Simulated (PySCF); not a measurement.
# C3H8BFO: core binding energies at several levels of theory

Aim: compute the core binding energies of C3H8BFO (`BO[C@@H](F)CC`) at several levels, and see how far they spread and what each costs.

The runs use PySCF 2.14.0, with density-fitted response routines of our own; the level of theory stands in each step. All values are computed, except where a source is named. Atoms are numbered from 0 throughout.

### Step 1. The starting structure

14 atoms, charge 0, multiplicity 1; geometry from: GFN2-xTB. The atoms were then displaced at random by about 0.01 Å, so the start is not that level's minimum.

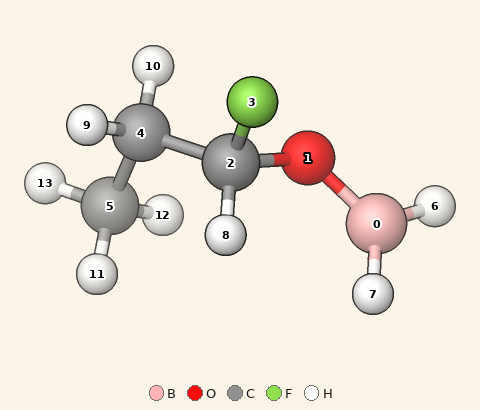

As it starts; boron pink, oxygen red, carbon grey, fluorine green, hydrogen white, atoms numbered.

### Step 2. Geometry optimisation at PBE0-D3(BJ)/def2-SVP

The job: settings as JSON, then the geometry in Å.

```
{"job": {"xc": "PBE0", "basis": "def2-SVP", "d3": "d3bj", "grid": 1, "shake": 0.01, "kind": "geom"}, "charge": 0, "multiplicity": 1}
B      2.137850    -0.892600     0.527010
O      1.237690    -0.471980    -0.396510
C      0.496680     0.705500    -0.344830
F      1.115340     1.584210    -1.245120
C     -0.944370     0.467150    -0.728200
C     -1.673870    -0.317760     0.354000
H      2.664070    -1.881610     0.293490
H      2.327870    -0.242150     1.502810
H      0.608580     1.206140     0.667070
H     -1.415310     1.445220    -0.851080
H     -0.966320    -0.067500    -1.657850
H     -1.665630     0.218620     1.307400
H     -1.213160    -1.273690     0.499670
H     -2.716570    -0.494620     0.064380
```

Started as:

```console
$ OMP_NUM_THREADS=1 python probes_run.py task.json out
```

This one command runs all jobs of the session in turn.

The program printed:

```text
step   0  E = -318.49019891  max force = 0.028686
step   1  E = -318.49490952  max force = 0.010724
step   2  E = -318.49583457  max force = 0.003637
step   3  E = -318.49598174  max force = 0.001732
step   4  E = -318.49604878  max force = 0.000939
step   5  E = -318.49606041  max force = 0.000277
optimisation converged
```

Run time: 55 s. Hardware: 1 thread of Arm Neoverse N1, shared host; peak memory 0.49 GiB.

Step by step:

| step | energy from step 0 (eV) | largest force component (eV/Å) |
| --- | --- | --- |
| 0 | 0.0000 | 1.4751 |
| 1 | -0.1282 | 0.5515 |
| 2 | -0.1534 | 0.1870 |
| 3 | -0.1574 | 0.0891 |
| 4 | -0.1592 | 0.0483 |
| 5 | -0.1595 | 0.0142 |

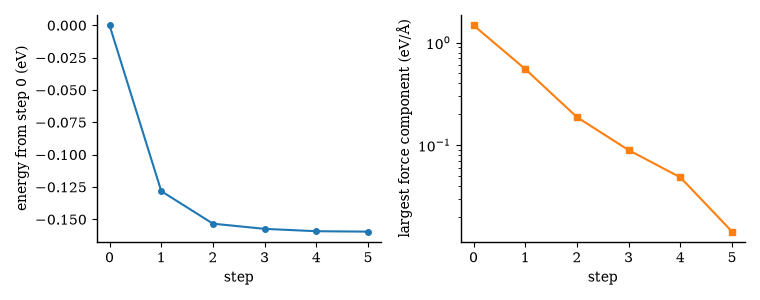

Energy and force, step by step.

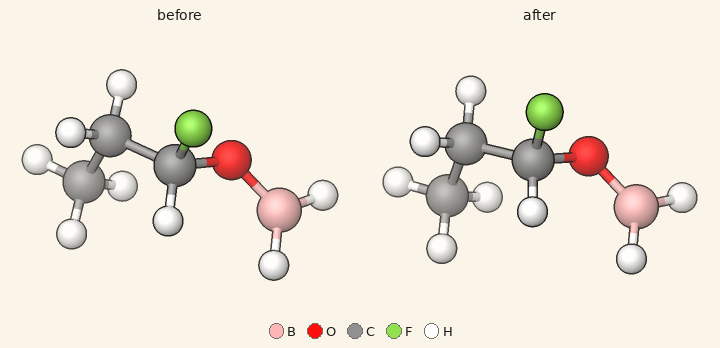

Before and after, at one scale.

Distances of close pairs at the start and the end, largest changes first:

| bond | before (Å) | after (Å) | change (Å) |
| --- | --- | --- | --- |
| B0–H6 | 1.144 | 1.206 | +0.062 |
| C2–F3 | 1.402 | 1.361 | -0.041 |
| C4–H10 | 1.073 | 1.102 | +0.029 |
| C5–H12 | 1.071 | 1.100 | +0.029 |
| C2–H8 | 1.135 | 1.107 | -0.028 |
| B0–H7 | 1.188 | 1.213 | +0.025 |
| B0–O1 | 1.357 | 1.346 | -0.010 |
| C4–H9 | 1.092 | 1.101 | +0.009 |

The next job starts from the end point, and lists it.

| at the end point | value |
| --- | --- |
| point group (found at 0.08 Å tolerance) | C1 |
| rotational constants (GHz, main isotopes) | 4.280, 3.103, 1.969 |
| dipole moment (D) | 2.01 |

### Step 3. Core holes by ΔSCF: SCAN, X2C

The job: settings as JSON, then the geometry in Å.

```
{"job": {"kind": "xps"}, "charge": 0, "multiplicity": 1}
B      2.123182    -0.800699     0.392810
O      1.183197    -0.497675    -0.521984
C      0.470816     0.701826    -0.508690
F      0.882674     1.430490    -1.582274
C     -1.010665     0.435244    -0.619186
C     -1.574072    -0.341792     0.557333
H      2.677251    -1.866065     0.276109
H      2.366647    -0.020427     1.289188
H      0.727370     1.272863     0.404092
H     -1.507801     1.412926    -0.719604
H     -1.170695    -0.106467    -1.565429
H     -1.426796     0.196434     1.507479
H     -1.094434    -1.327682     0.649505
H     -2.653956    -0.508166     0.436154
```

With the program's defaults for keys left out, this is: delta-SCF UKS SCAN, pcX-2 on the ionised atom, pcseg-1 elsewhere, spin-free X2C.

The program printed:

```text
ground state, core basis on atom 0 (B), 155 functions
  cycle   1  E = -318.98927439  |g| = 7.14e-01
  cycle   2  E = -318.80672899  |g| = 1.21e+00
  cycle   3  E = -319.08298566  |g| = 1.82e-01
  cycle   4  E = -319.08957589  |g| = 5.11e-02
  cycle   5  E = -319.09003149  |g| = 1.93e-02
  cycle   6  E = -319.09009158  |g| = 6.70e-03
  cycle   7  E = -319.09010143  |g| = 1.31e-03
  cycle   8  E = -319.09010212  |g| = 3.15e-04
  E(ground) = -319.09837242 Eh
hole in B 1s of atom 0
  cycle   1  E = -311.45398560  |g| = 1.15e+00
  cycle   2  E = -309.63428907  |g| = 1.85e+00
  cycle   3  E = -311.67946191  |g| = 5.43e-01
  cycle   4  E = -311.81696493  |g| = 2.49e-01
  cycle   5  E = -311.82928934  |g| = 2.08e-01
  cycle   6  E = -311.84494052  |g| = 5.82e-02
  cycle   7  E = -311.84649291  |g| = 1.26e-02
  cycle   8  E = -311.84659680  |g| = 8.45e-03
  cycle   9  E = -311.84663743  |g| = 4.68e-03
  cycle  10  E = -311.84666127  |g| = 2.48e-03
  cycle  11  E = -311.84667185  |g| = 1.49e-03
  cycle  12  E = -311.84667460  |g| = 4.96e-04
  E(ion) = -311.85485882 Eh   <S^2> = 0.8089   hole on atom = 1.000   binding energy = 197.106 eV
ground state, core basis on atom 1 (O), 155 functions
  cycle   1  E = -319.12509501  |g| = 1.07e-01
  cycle   2  E = -319.12322697  |g| = 1.18e-01
  cycle   3  E = -319.12514886  |g| = 5.44e-02
  cycle   4  E = -319.12565843  |g| = 5.25e-03
  cycle   5  E = -319.12566516  |g| = 1.21e-03
  cycle   6  E = -319.12566477  |g| = 2.80e-04
  E(ground) = -319.12996063 Eh
hole in O 1s of atom 1
  cycle   1  E = -298.48203934  |g| = 2.23e+00
  cycle   2  E = -297.90408184  |g| = 2.29e+00
  cycle   3  E = -299.21698212  |g| = 5.21e-01
  cycle   4  E = -299.25381313  |g| = 3.88e-01
  cycle   5  E = -299.30186889  |g| = 6.27e-02
  cycle   6  E = -299.30304191  |g| = 2.03e-02
  cycle   7  E = -299.30323025  |g| = 5.55e-03
  cycle   8  E = -299.30324410  |g| = 1.46e-03
  cycle   9  E = -299.30324484  |g| = 5.10e-04
  cycle  10  E = -299.30324473  |g| = 2.23e-04
  E(ion) = -299.30829818 Eh   <S^2> = 0.7621   hole on atom = 1.000   binding energy = 539.375 eV
ground state, core basis on atom 2 (C), 155 functions
  cycle   1  E = -319.10136605  |g| = 1.05e-01
  cycle   2  E = -319.09733193  |g| = 1.72e-01
  cycle   3  E = -319.10267700  |g| = 2.02e-02
  cycle   4  E = -319.10274091  |g| = 1.00e-02
  cycle   5  E = -319.10275767  |g| = 1.29e-03
  cycle   6  E = -319.10275832  |g| = 2.51e-04
  E(ground) = -319.10919939 Eh
hole in C 1s of atom 2
  cycle   1  E = -307.71841666  |g| = 1.51e+00
  cycle   2  E = -305.31232802  |g| = 2.68e+00
  cycle   3  E = -308.16705203  |g| = 4.55e-01
  cycle   4  E = -308.23919867  |g| = 2.76e-01
  cycle   5  E = -308.26457297  |g| = 1.25e-01
  cycle   6  E = -308.26968481  |g| = 2.52e-02
  cycle   7  E = -308.26995054  |g| = 1.23e-02
  cycle   8  E = -308.27000763  |g| = 6.33e-03
  cycle   9  E = -308.27002644  |g| = 2.22e-03
  cycle  10  E = -308.27002886  |g| = 1.24e-03
  cycle  11  E = -308.27003092  |g| = 2.30e-04
  E(ion) = -308.27758655 Eh   <S^2> = 0.7740   hole on atom = 1.000   binding energy = 294.743 eV
ground state, core basis on atom 3 (F), 155 functions
  cycle   1  E = -319.14017190  |g| = 1.17e-01
  cycle   2  E = -319.13982833  |g| = 6.17e-02
  cycle   3  E = -319.13978045  |g| = 6.50e-02
  cycle   4  E = -319.14035971  |g| = 6.41e-03
  cycle   5  E = -319.14036826  |g| = 1.23e-03
  cycle   6  E = -319.14036872  |g| = 3.42e-04
  E(ground) = -319.14951061 Eh
hole in F 1s of atom 3
  cycle   1  E = -292.78524006  |g| = 2.58e+00
  cycle   2  E = -292.56167490  |g| = 2.22e+00
  cycle   3  E = -293.58813318  |g| = 4.81e-01
  cycle   4  E = -293.62175750  |g| = 3.66e-01
  cycle   5  E = -293.67420010  |g| = 7.18e-02
  cycle   6  E = -293.67564713  |g| = 3.50e-02
  cycle   7  E = -293.67618829  |g| = 3.66e-03
  cycle   8  E = -293.67619311  |g| = 1.23e-03
  cycle   9  E = -293.67619499  |g| = 3.49e-04
  E(ion) = -293.69134176 Eh   <S^2> = 0.7570   hole on atom = 1.000   binding energy = 692.752 eV
ground state, core basis on atom 4 (C), 155 functions
  cycle   1  E = -319.09571049  |g| = 8.87e-02
  cycle   2  E = -319.09429533  |g| = 1.17e-01
  cycle   3  E = -319.09636684  |g| = 2.10e-02
  cycle   4  E = -319.09642404  |g| = 8.87e-03
  cycle   5  E = -319.09643951  |g| = 1.49e-03
  cycle   6  E = -319.09643884  |g| = 3.70e-04
  E(ground) = -319.10387751 Eh
hole in C 1s of atom 4
  cycle   1  E = -307.83639957  |g| = 1.51e+00
  cycle   2  E = -307.15312938  |g| = 1.85e+00
  cycle   3  E = -308.34449095  |g| = 3.70e-01
  cycle   4  E = -308.37823615  |g| = 2.33e-01
  cycle   5  E = -308.39520100  |g| = 4.90e-02
  cycle   6  E = -308.39597540  |g| = 8.46e-03
  cycle   7  E = -308.39600704  |g| = 5.71e-03
  cycle   8  E = -308.39602298  |g| = 2.72e-03
  cycle   9  E = -308.39602654  |g| = 1.44e-03
  cycle  10  E = -308.39602838  |g| = 6.70e-04
  cycle  11  E = -308.39602843  |g| = 1.22e-04
  E(ion) = -308.40334671 Eh   <S^2> = 0.7689   hole on atom = 1.000   binding energy = 291.176 eV
ground state, core basis on atom 5 (C), 155 functions
  cycle   1  E = -319.09519557  |g| = 5.78e-02
  cycle   2  E = -319.09514706  |g| = 2.29e-02
  cycle   3  E = -319.09516226  |g| = 2.22e-02
  cycle   4  E = -319.09526235  |g| = 3.38e-03
  cycle   5  E = -319.09526463  |g| = 1.84e-04
  E(ground) = -319.10207057 Eh
hole in C 1s of atom 5
  cycle   1  E = -307.84372517  |g| = 1.50e+00
  cycle   2  E = -307.32708509  |g| = 1.72e+00
  cycle   3  E = -308.35935277  |g| = 3.20e-01
  cycle   4  E = -308.38925287  |g| = 1.62e-01
  cycle   5  E = -308.39696024  |g| = 4.85e-02
  cycle   6  E = -308.39762771  |g| = 1.36e-02
  cycle   7  E = -308.39769455  |g| = 7.68e-03
  cycle   8  E = -308.39772142  |g| = 3.16e-03
  cycle   9  E = -308.39772573  |g| = 1.32e-03
  cycle  10  E = -308.39772607  |g| = 4.82e-04
  E(ion) = -308.40427724 Eh   <S^2> = 0.7677   hole on atom = 1.000   binding energy = 291.102 eV
```

Run time: 81 s. Hardware: 1 thread of Arm Neoverse N1, shared host; peak memory 0.6 GiB.

Binding energies by hole, beside the orbital energy of the ground state; the difference holds orbital relaxation and, for a density functional, its self-interaction error:

| hole | stands for | environment | ΔSCF (eV) | −ε (eV) | ⟨S²⟩ |
| --- | --- | --- | --- | --- | --- |
| B1s on B0 | B0 | boron bonded to O, 2 H | 197.11 | 180.9 | 0.809 |
| O1s on O1 | O1 | oxygen bonded to C, B | 539.37 | 517.7 | 0.762 |
| C1s on C2 | C2 | sp3 CH bonded to F and O | 294.74 | 277.4 | 0.774 |
| F1s on F3 | F3 | fluorine on an sp3 carbon | 692.75 | 666.8 | 0.757 |
| C1s on C4 | C4 | sp3 CH2 | 291.18 | 274.1 | 0.769 |
| C1s on C5 | C5 | methyl carbon | 291.10 | 273.8 | 0.768 |

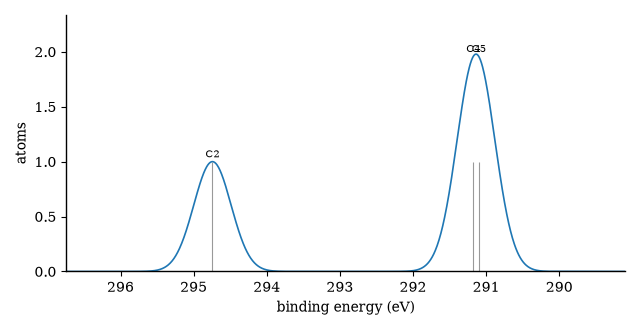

The C1s photoelectron lines, weighted by the number of atoms. Lines are broadened to a width of 0.60 eV (Gaussian).

### Step 4. X-ray photoelectron lines: B3LYP, X2C

Same as in step 3 but for these lines:

```diff
@@ -1,2 +1,2 @@
-{"job": {"kind": "xps"}, "charge": 0, "multiplicity": 1}
+{"job": {"kind": "xps", "xc": "B3LYP"}, "charge": 0, "multiplicity": 1}
 B      2.123182    -0.800699     0.392810
```

Level: delta-SCF UKS B3LYP, pcX-2 on the ionised atom, pcseg-1 elsewhere, spin-free X2C.

The program printed:

```text
ground state, core basis on atom 0 (B), 155 functions
  cycle   1  E = -319.13366618  |g| = 7.23e-01
  cycle   2  E = -318.99206035  |g| = 1.15e+00
  cycle   3  E = -319.22997487  |g| = 1.22e-01
  cycle   4  E = -319.23259857  |g| = 4.92e-02
  cycle   5  E = -319.23303717  |g| = 1.16e-02
  cycle   6  E = -319.23306060  |g| = 3.99e-03
  cycle   7  E = -319.23306383  |g| = 4.71e-04
  E(ground) = -319.23292372 Eh
hole in B 1s of atom 0
  cycle   1  E = -311.58005701  |g| = 1.16e+00
  cycle   2  E = -309.85445029  |g| = 1.77e+00
  cycle   3  E = -311.81772787  |g| = 5.21e-01
  cycle   4  E = -311.95343052  |g| = 2.08e-01
  cycle   5  E = -311.96845621  |g| = 1.51e-01
  cycle   6  E = -311.97579753  |g| = 5.30e-02
  cycle   7  E = -311.97709952  |g| = 1.17e-02
  cycle   8  E = -311.97717295  |g| = 6.38e-03
  cycle   9  E = -311.97720075  |g| = 2.42e-03
  cycle  10  E = -311.97721817  |g| = 1.27e-03
  cycle  11  E = -311.97722376  |g| = 6.24e-04
  cycle  12  E = -311.97722402  |g| = 1.82e-04
  E(ion) = -311.97709190 Eh   <S^2> = 0.7739   hole on atom = 1.000   binding energy = 197.441 eV
ground state, core basis on atom 1 (O), 155 functions
  cycle   1  E = -319.26446103  |g| = 6.97e-02
  cycle   2  E = -319.26418364  |g| = 5.14e-02
  cycle   3  E = -319.26440879  |g| = 3.69e-02
  cycle   4  E = -319.26463380  |g| = 2.93e-03
  cycle   5  E = -319.26463577  |g| = 4.90e-04
  E(ground) = -319.26436225 Eh
hole in O 1s of atom 1
  cycle   1  E = -298.63486067  |g| = 2.24e+00
  cycle   2  E = -298.22293970  |g| = 2.22e+00
  cycle   3  E = -299.40679220  |g| = 3.86e-01
  cycle   4  E = -299.43137494  |g| = 2.53e-01
  cycle   5  E = -299.45170181  |g| = 3.73e-02
  cycle   6  E = -299.45211401  |g| = 9.30e-03
  cycle   7  E = -299.45215425  |g| = 2.35e-03
  cycle   8  E = -299.45215740  |g| = 5.65e-04
  cycle   9  E = -299.45215704  |g| = 1.75e-04
  E(ion) = -299.45188532 Eh   <S^2> = 0.7569   hole on atom = 1.000   binding energy = 539.125 eV
ground state, core basis on atom 2 (C), 155 functions
  cycle   1  E = -319.24190216  |g| = 7.39e-02
  cycle   2  E = -319.24070840  |g| = 1.03e-01
  cycle   3  E = -319.24253802  |g| = 1.41e-02
  cycle   4  E = -319.24256303  |g| = 7.65e-03
  cycle   5  E = -319.24257534  |g| = 9.08e-04
  cycle   6  E = -319.24257549  |g| = 1.80e-04
  E(ground) = -319.24255700 Eh
hole in C 1s of atom 2
  cycle   1  E = -307.86157837  |g| = 1.51e+00
  cycle   2  E = -306.48374906  |g| = 2.33e+00
  cycle   3  E = -308.35313274  |g| = 3.65e-01
  cycle   4  E = -308.39535889  |g| = 1.92e-01
  cycle   5  E = -308.40587355  |g| = 7.49e-02
  cycle   6  E = -308.40785736  |g| = 1.44e-02
  cycle   7  E = -308.40794531  |g| = 5.17e-03
  cycle   8  E = -308.40795732  |g| = 1.79e-03
  cycle   9  E = -308.40796069  |g| = 8.24e-04
  cycle  10  E = -308.40796018  |g| = 3.18e-04
  E(ion) = -308.40792916 Eh   <S^2> = 0.7620   hole on atom = 1.000   binding energy = 294.825 eV
ground state, core basis on atom 3 (F), 155 functions
  cycle   1  E = -319.28657938  |g| = 8.42e-02
  cycle   2  E = -319.28631714  |g| = 5.60e-02
  cycle   3  E = -319.28654938  |g| = 3.89e-02
  cycle   4  E = -319.28676211  |g| = 3.23e-03
  cycle   5  E = -319.28676391  |g| = 7.50e-04
  cycle   6  E = -319.28676462  |g| = 1.15e-04
  E(ground) = -319.28677445 Eh
hole in F 1s of atom 3
  cycle   1  E = -292.94193448  |g| = 2.60e+00
  cycle   2  E = -292.88926518  |g| = 2.16e+00
  cycle   3  E = -293.79724676  |g| = 3.65e-01
  cycle   4  E = -293.81057572  |g| = 2.77e-01
  cycle   5  E = -293.84001516  |g| = 3.91e-02
  cycle   6  E = -293.84046732  |g| = 1.65e-02
  cycle   7  E = -293.84059011  |g| = 1.59e-03
  cycle   8  E = -293.84059084  |g| = 4.61e-04
  E(ion) = -293.84062981 Eh   <S^2> = 0.7548   hole on atom = 1.000   binding energy = 692.425 eV
ground state, core basis on atom 4 (C), 155 functions
  cycle   1  E = -319.23664697  |g| = 6.08e-02
  cycle   2  E = -319.23618183  |g| = 7.04e-02
  cycle   3  E = -319.23696225  |g| = 1.31e-02
  cycle   4  E = -319.23698682  |g| = 3.96e-03
  cycle   5  E = -319.23699035  |g| = 5.27e-04
  cycle   6  E = -319.23699025  |g| = 1.38e-04
  E(ground) = -319.23696346 Eh
hole in C 1s of atom 4
  cycle   1  E = -307.98133888  |g| = 1.52e+00
  cycle   2  E = -307.46631359  |g| = 1.75e+00
  cycle   3  E = -308.50058855  |g| = 2.92e-01
  cycle   4  E = -308.52599877  |g| = 1.51e-01
  cycle   5  E = -308.53311751  |g| = 2.87e-02
  cycle   6  E = -308.53341633  |g| = 5.19e-03
  cycle   7  E = -308.53343048  |g| = 2.27e-03
  cycle   8  E = -308.53343349  |g| = 1.19e-03
  cycle   9  E = -308.53343335  |g| = 6.24e-04
  cycle  10  E = -308.53343385  |g| = 1.50e-04
  E(ion) = -308.53333881 Eh   <S^2> = 0.7597   hole on atom = 1.000   binding energy = 291.260 eV
ground state, core basis on atom 5 (C), 155 functions
  cycle   1  E = -319.23608812  |g| = 4.33e-02
  cycle   2  E = -319.23606147  |g| = 1.95e-02
  cycle   3  E = -319.23609663  |g| = 1.51e-02
  cycle   4  E = -319.23614225  |g| = 1.92e-03
  cycle   5  E = -319.23614384  |g| = 1.93e-04
  E(ground) = -319.23585740 Eh
hole in C 1s of atom 5
  cycle   1  E = -307.98824627  |g| = 1.51e+00
  cycle   2  E = -307.59242034  |g| = 1.65e+00
  cycle   3  E = -308.50937309  |g| = 2.54e-01
  cycle   4  E = -308.53201750  |g| = 8.59e-02
  cycle   5  E = -308.53426322  |g| = 2.59e-02
  cycle   6  E = -308.53447800  |g| = 6.54e-03
  cycle   7  E = -308.53449840  |g| = 2.27e-03
  cycle   8  E = -308.53450169  |g| = 1.18e-03
  cycle   9  E = -308.53450190  |g| = 6.81e-04
  cycle  10  E = -308.53450247  |g| = 1.11e-04
  E(ion) = -308.53423492 Eh   <S^2> = 0.7597   hole on atom = 1.000   binding energy = 291.206 eV
```

It took 97 s on 1 thread of Arm Neoverse N1, shared host; peak memory 0.62 GiB.

The holes in one table. −ε is the ground-state orbital energy:

| hole | stands for | environment | ΔSCF (eV) | −ε (eV) | ⟨S²⟩ |
| --- | --- | --- | --- | --- | --- |
| B1s on B0 | B0 | boron bonded to O, 2 H | 197.44 | 184.5 | 0.774 |
| O1s on O1 | O1 | oxygen bonded to C, B | 539.12 | 522.0 | 0.757 |
| C1s on C2 | C2 | sp3 CH bonded to F and O | 294.83 | 280.8 | 0.762 |
| F1s on F3 | F3 | fluorine on an sp3 carbon | 692.42 | 672.2 | 0.755 |
| C1s on C4 | C4 | sp3 CH2 | 291.26 | 277.4 | 0.760 |
| C1s on C5 | C5 | methyl carbon | 291.21 | 277.2 | 0.760 |

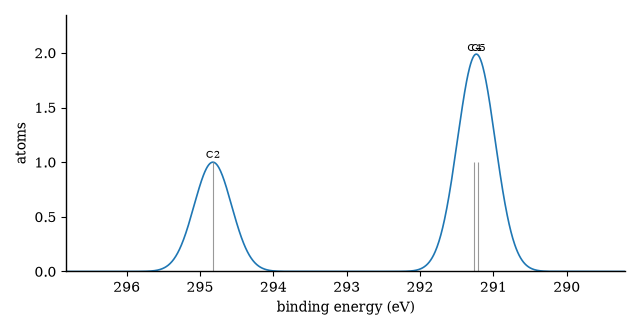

The C1s photoelectron lines, weighted by the number of atoms. Lines are broadened to a width of 0.60 eV (Gaussian).

[end of part 1 of 4]
